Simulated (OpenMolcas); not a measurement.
**Run report: NO3 (charge −1), single-point calculation (part 1 of 2)**

System: NO3 (nitrate), charge −1.
Method: CASPT2/ANO-R1, sfX2C (OpenMolcas 26.06).

The geometry comes from this level: GFN2-xTB.

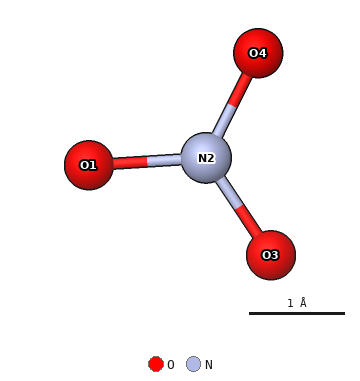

*The input geometry (ball-and-stick view, seen on its broad side; atoms are numbered from 1 in the order of the input).*

Bond lengths as drawn: N–O 1.23 to 1.24 Å.

## Key numbers

- outcome: converged
- total energy: −279.909740 hartree
- CASSCF energy: −279.253504 hartree
- basis functions: 56
- hardware: 1 thread of Arm Neoverse V1, 24 GiB of memory available, shared host
- wall time: 5.4 s
- peak memory: 0.39 GiB

## Input
```
>>> EXPORT MOLCAS_PRINT=2

&GATEWAY
 Coord
 4
 bohr
 O      0.55888650     0.98328119     2.04160341
 N     -0.01128166    -0.00642507     0.00593374
 O      0.88427844    -2.08198686    -0.57334291
 O     -1.43186438     1.10514963    -1.47421314
 Basis
 ANO-R1
 Group
 NoSym

&SEWARD

&RASSCF
 FileOrb
 $CurrDir/step2.RasOrb
 Spin
 1
 Nactel
 4 0 0
 Inactive
 14
 Ras2
 4
 OrbListing
 Nothing

&CASPT2
 Imaginary
 0.2
```

Run as:
```bash
export MOLCAS_MEM=1860
pymolcas step3.inp > step3.log
```

## Output
```
--- Start Module: gateway ---

                                              &GATEWAY

                       available to each process: 1.9 GB of memory, 1 thread

++    Symmetry information:
      ---------------------

                    Character Table for C1

                             E
                    a        1  x, y, xy, Rz, z, xz, Ry, yz, Rx, I
--

++    Basis set information:
      ----------------------

      Basis set label: O.ANO-R...3S2P1D.

      Electronic valence basis set:
      ------------------
      Associated Effective Charge   8.000000 au
      Associated Actual Charge      8.000000 au
      Nuclear Model: Finite nucleus - Gaussian distribution
        Gaussian exponent, Xi/bohr**(-2):  5.86314E+08

      Shell  nPrim  nBasis  Cartesian Spherical Contaminant
         s      13       3        X
         p       8       2        X
         d       4       1                 X

      Basis set label: N.ANO-R...3S2P1D.

      Electronic valence basis set:
      ------------------
      Associated Effective Charge   7.000000 au
      Associated Actual Charge      7.000000 au
      Nuclear Model: Finite nucleus - Gaussian distribution
        Gaussian exponent, Xi/bohr**(-2):  6.28656E+08

      Shell  nPrim  nBasis  Cartesian Spherical Contaminant
         s      13       3        X
         p       8       2        X
         d       4       1                 X

      Basis set label: O.ANO-R...3S2P1D.

      Electronic valence basis set:
      ------------------
      Associated Effective Charge   8.000000 au
      Associated Actual Charge      8.000000 au
      Nuclear Model: Finite nucleus - Gaussian distribution
        Gaussian exponent, Xi/bohr**(-2):  5.86314E+08

      Shell  nPrim  nBasis  Cartesian Spherical Contaminant
         s      13       3        X
         p       8       2        X
         d       4       1                 X
--

++    Molecular structure info:
      -------------------------

                    ************************************************
                    **** Cartesian Coordinates / bohr, angstrom ****
                    ************************************************

     Center  Label                x              y              z                     x              y              z
        1      O1               0.558886       0.983281       2.041603              0.295750       0.520330       1.080370
        2      N2              -0.011282      -0.006425       0.005934             -0.005970      -0.003400       0.003140
        3      O3               0.884278      -2.081987      -0.573343              0.467940      -1.101740      -0.303400
        4      O4              -1.431864       1.105150      -1.474213             -0.757710       0.584820      -0.780120

                    ***************************************
                    *    InterNuclear Distances / bohr    *
                    ***************************************

               1 O1            2 N2            3 O3            4 O4
    1 O1       0.000000
    2 N2       2.334215        0.000000
    3 O3       4.042239        2.333569        0.000000
    4 O4       4.042141        2.333343        4.041525        0.000000

                    *******************************************
                    *    InterNuclear Distances / angstrom    *
                    *******************************************

               1 O1            2 N2            3 O3            4 O4
    1 O1       0.000000
    2 N2       1.235214        0.000000
    3 O3       2.139061        1.234872        0.000000
    4 O4       2.139009        1.234752        2.138683        0.000000

                    **************************************
                    *    Valence Bond Angles / degree    *
                    **************************************
                          Atom centers                 Phi
                      1 O1       2 N2       3 O3       119.99
                      1 O1       2 N2       4 O4       120.00
                      3 O3       2 N2       4 O4       119.99
--

            Nuclear Potential Energy            119.49001695 au

--- Stop Module: gateway /rc=_RC_ALL_IS_WELL_ ---

--- Start Module: seward ---

                                              &SEWARD

                       available to each process: 1.9 GB of memory, 1 thread

               SEWARD will generate:
                  Multipole Moment integrals up to order  2
                  Kinetic Energy integrals
                  Nuclear Attraction integrals (finite nuclei - Gaussian type)
                  One-Electron Hamiltonian integrals
                  Velocity integrals
                  Relativistic X2C integrals
                  Orbital angular momentum around (  0.0004   0.0002  -0.0002 )
                  Velocity quadrupole around (  0.0004   0.0002  -0.0002 )
                  Atomic mean-field integrals
                  Two-Electron Repulsion integrals

                   Integrals are discarded if absolute value <: 1.00E-14
                   Integral cutoff threshold is set to       <: 1.00E-16

            Nuclear Potential Energy            119.49001695 au

      Basis set specifications :
      Symmetry species         a
      Basis functions           56

--- Stop Module: seward /rc=_RC_ALL_IS_WELL_ ---
--- Module seward spent 3 seconds ---

--- Start Module: rasscf ---

                                              &RASSCF

                       available to each process: 1.9 GB of memory, 1 thread

      Header of the ONEINT file:
      --------------------------

      OrdInt status: non-squared

      Cartesian coordinates in angstrom:
      -----------------------------------------------------
      No.  Label        X            Y            Z
      -----------------------------------------------------
       1   O1         0.29575000   0.52033000   1.08037000
       2   N2        -0.00597000  -0.00340000   0.00314000
       3   O3         0.46794000  -1.10174000  -0.30340000
       4   O4        -0.75771000   0.58482000  -0.78012000
      -----------------------------------------------------
      Nuclear repulsion energy =  119.49001695

++    Wave function specifications:
      -----------------------------

      Number of closed shell electrons          28
      Number of electrons in active shells       4
      Max number of holes in RAS1 space          0
      Max nr of electrons in RAS3 space          0
      Number of inactive orbitals               14
      Number of active orbitals                  4
      Number of secondary orbitals              38
      Spin quantum number                      0.0
      State symmetry                             1
--

++    Orbital specifications:
      -----------------------

      Symmetry species                           1
                                                 a
      Frozen orbitals                            0
      Inactive orbitals                         14
      Active orbitals                            4
      RAS1 orbitals                              0
      RAS2 orbitals                              4
      RAS3 orbitals                              0
      Secondary orbitals                        38
      Deleted orbitals                           0
      Number of basis functions                 56
--

++    CI expansion specifications:
      ----------------------------

      Number of CSFs                            20
      Number of spin combinations               21
      Number of determinants                    36
      Number of root(s) required                 1
      Root chosen for geometry opt.              1
      CI root used                               1

      highest root included in the CI            1
      max. size of the explicit Hamiltonian     20
--

++    Optimization specifications:
      ----------------------------

      RASSCF algorithm: Conventional
      Maximum number of macro iterations       200
      Maximum number of SX iterations          100
      Threshold for RASSCF energy            1.000E-08
      Threshold for max MO rotation          1.000E-01
      Threshold for max BLB element          1.000E-04
      Level shift parameter                  5.000E-01
      Make Quasi-Newton update
--

      The MO-coefficients are taken from the file:
      step2.RasOrb
      Title: RASSCF average (pseudo-natural) orbitals

      Total molecular charge   -1.00

      ************************************************************************************************************************
      *                                            Wave function control section                                             *
      ************************************************************************************************************************

                                         RASSCF iterations: Energy and convergence statistics
                                         ----------------------------------------------------

          iter iter root      energy       change     param      element    value   shift minimum  type update hh:mm:ss
 Nr of preliminary CI iterations:   1
        1   1    5    1  -279.25350422    0.00E+00   2.71E-05   12  26 1 -6.39E-06   0.00   0.00    SX    NO    0:00:00
        2   1    5    1  -279.25350422   -9.96E-10  -2.31E-05   12  18 1 -5.18E-06   0.00   0.00    SX    NO    0:00:00
        3   1    4    1  -279.25350422   -4.16E-10   1.97E-05   12  18 1 -4.39E-06   0.00   0.00    SX    NO    0:00:00
        4   1    4    1  -279.25350422   -2.70E-10  -1.68E-05   12  18 1 -3.74E-06   0.00   0.00    SX    NO    0:00:00
      Convergence after  4 iterations
        5   1    4    1  -279.25350422   -1.85E-10  -1.68E-05   12  18 1 -3.18E-06   0.00   0.00    SX    NO    0:00:00

      ************************************************************************************************************************
                                                      Wave function printout:
                       occupation of active orbitals, and spin coupling of open shells (u,d: Spin up or down)
      ************************************************************************************************************************

      Note: transformation to natural orbitals
      has been made, which may change the order of the CSFs.

      printout of CI-coefficients larger than  0.05 for root  1
      energy=    -279.253504
      conf/sym  1111     Coeff  Weight
             1  2200  -0.98214 0.96459
             6  2020   0.07917 0.00627
            10  udud   0.08319 0.00692
            14  0202   0.12092 0.01462
            15  uudd   0.08022 0.00643

      Natural orbitals and occupation numbers for root  1
      sym 1:   1.955527   1.972646   0.027574   0.044253
```
